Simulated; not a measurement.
C3H6N3NiO3S3 (charge −1, triplet)

```yaml
atoms:
  - { symbol: Ni, position_ang: [-0.2248, -0.2065, -0.2154] }
  - { symbol: N, position_ang: [-0.3218, -0.5799, 1.7573] }
  - { symbol: C, position_ang: [-0.1867, -0.6832, 2.9397] }
  - { symbol: S, position_ang: [-0.0368, -0.8536, 4.5336] }
  - { symbol: O, position_ang: [-0.3320, -0.0153, -2.3825] }
  - { symbol: H, position_ang: [0.6389, -0.1085, -2.4167] }
  - { symbol: H, position_ang: [-0.4447, 0.9466, -2.2562] }
  - { symbol: N, position_ang: [1.7405, -0.3724, -0.6034] }
  - { symbol: C, position_ang: [2.9279, -0.2869, -0.7031] }
  - { symbol: S, position_ang: [4.5270, -0.2024, -0.8702] }
  - { symbol: O, position_ang: [-2.3939, -0.2299, -0.0154] }
  - { symbol: H, position_ang: [-2.3877, 0.7444, -0.0738] }
  - { symbol: H, position_ang: [-2.2684, -0.3821, 0.9410] }
  - { symbol: N, position_ang: [-0.5309, 1.7782, -0.3081] }
  - { symbol: C, position_ang: [-0.5810, 2.9640, -0.1721] }
  - { symbol: S, position_ang: [-0.6813, 4.5636, -0.0197] }
  - { symbol: O, position_ang: [-0.1167, -2.3797, -0.3189] }
  - { symbol: H, position_ang: [-0.1714, -2.4072, 0.6551] }
  - { symbol: H, position_ang: [0.8437, -2.2891, -0.4713] }
```

Geometry: r2SCAN-D4/def2-SVP; not at a stationary point (largest force 1.7 eV/Å).

All numbers below come from UKS PBE0-D4/def2-TZVP.

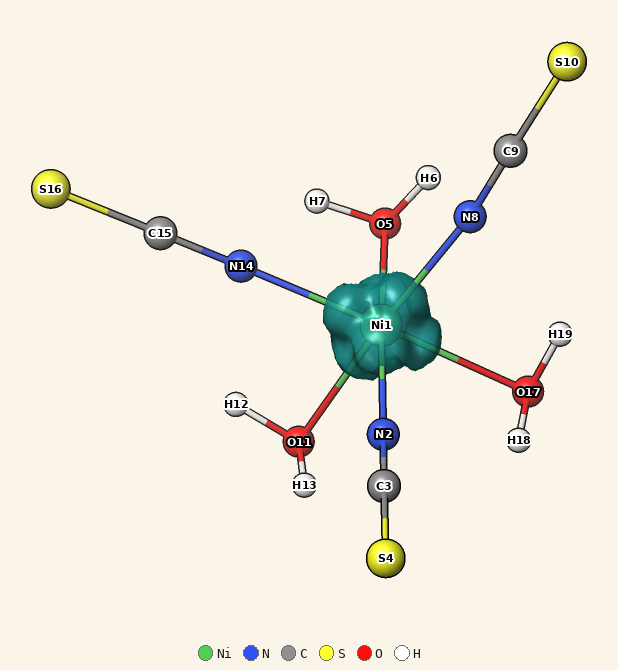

Figure 1. Isosurfaces of the spin density (α minus β) at +0.2 (teal) and −0.2 e/Å³ (pink), seen at an oblique angle.

Where is the unpaired spin?

The unpaired spin (2 electrons) lies mostly on Ni1 (about 1.7), in electrons by Hirshfeld's partition. Only one sign reaches the isovalue.

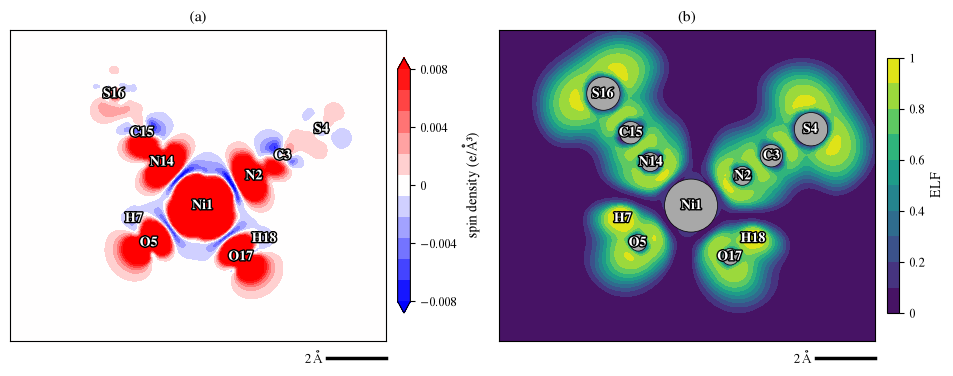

Figure 2. (a) spin density (α minus β); (b) electron localisation function on the plane of atoms Ni1, O5 and H7. Grey discs cover the atomic cores in the ELF map.

What does the map show?

Atoms in the plane: Ni, N, C, S, O and H. C–N (1.19 Å): the ELF peaks at about 0.85 between the atoms (a multiple bond). C–S (1.61 Å): the ELF peaks at about 0.90 between the atoms (a covalent bond). Ni–N (2.01 Å): the ELF peaks at about 0.90 in the valence shell of N, 0.7 Å from its nucleus, and is about 0.15 at the midpoint. Ni–O (2.18 Å): the ELF peaks at about 0.90 in the valence shell of O, 0.6 Å from its nucleus, and is about 0.10 at the midpoint. O–H (0.98 Å): the ELF climbs to about 1 towards the hydrogen, as it does in any bond to H; an ordinary covalent bond to hydrogen. The ELF also peaks beside S4 and S16, away from the bonds: non-bonding electrons, paired or unpaired.

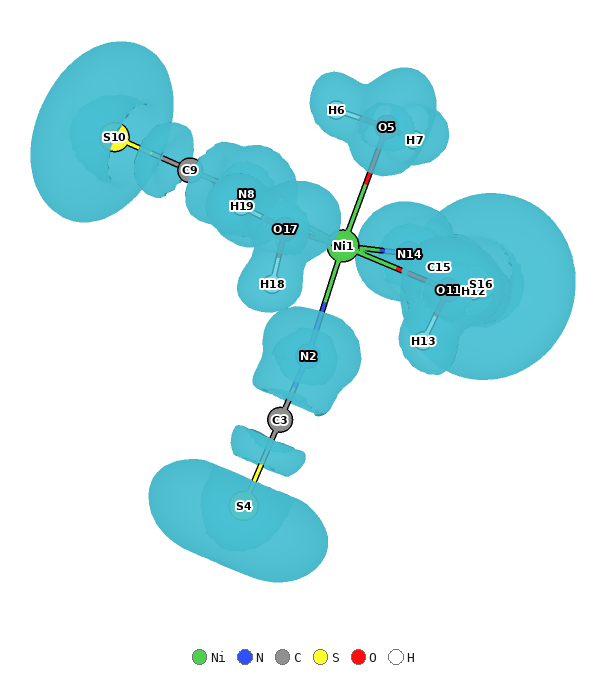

Figure 3. Isosurface of the electron localisation function at 0.75 (cyan), seen at a tilt. Core shells and regions of very low density are left out.

Where are the electrons localised?

At this value the surface marks out three regions between bonded C–S atoms (shared pairs), three regions on N in which the atom's valence shell and bonds are merged, three rings or bowls of non-bonding electrons around S and three joined regions spread over several atoms (H, O), in which their bonds and any lone pairs are merged.

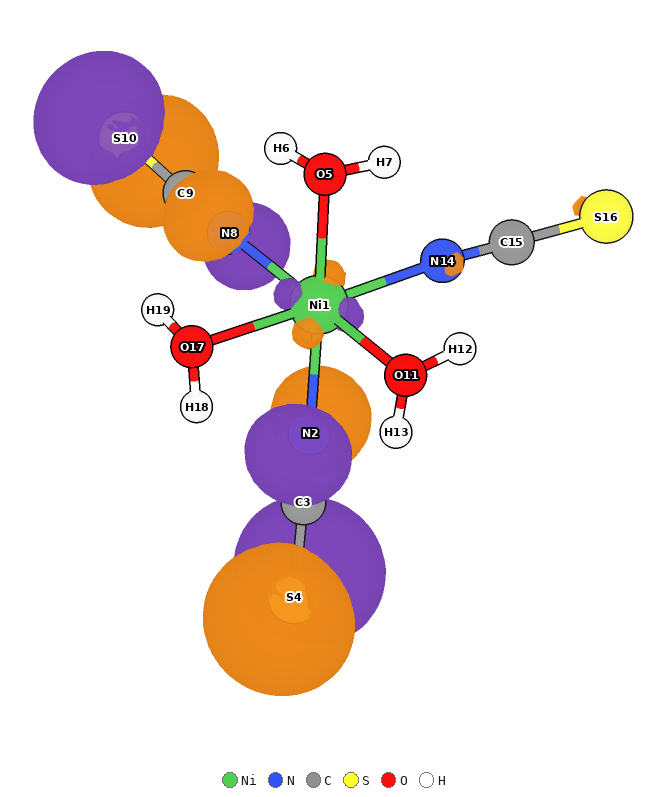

Figure 4. The HOMO−1 (β) at ±0.1 Å⁻³ᐟ² (orange and purple are the two phases), seen across its widest extent.

Where does this orbital lie, and at what energy?

Its weight (Hirshfeld) is mainly on S4 (about 40 %), S10 (about 25 %), N2 (about 10 %) and N8 (about 5 %); largely a combination of lone pairs on S4, S10, N2 and N8. It is one of a degenerate set, so its orientation is arbitrary. Its energy is −3.63 eV.

Time and hardware: the PBE0-D4/def2-TZVP single point behind this (19 atoms in its input) took 17 s (wall time) on one NVIDIA H100 GPU, with 2 threads of AMD EPYC 7R13. Command: `dft run in.yaml --threads 2 --pin off --events-out ev --progress --plain --max-ram 32768MiB --backend cuda --devices 0, --max-vram 18GiB`. The host and GPU were shared, so the time is rough. The program was a development build.
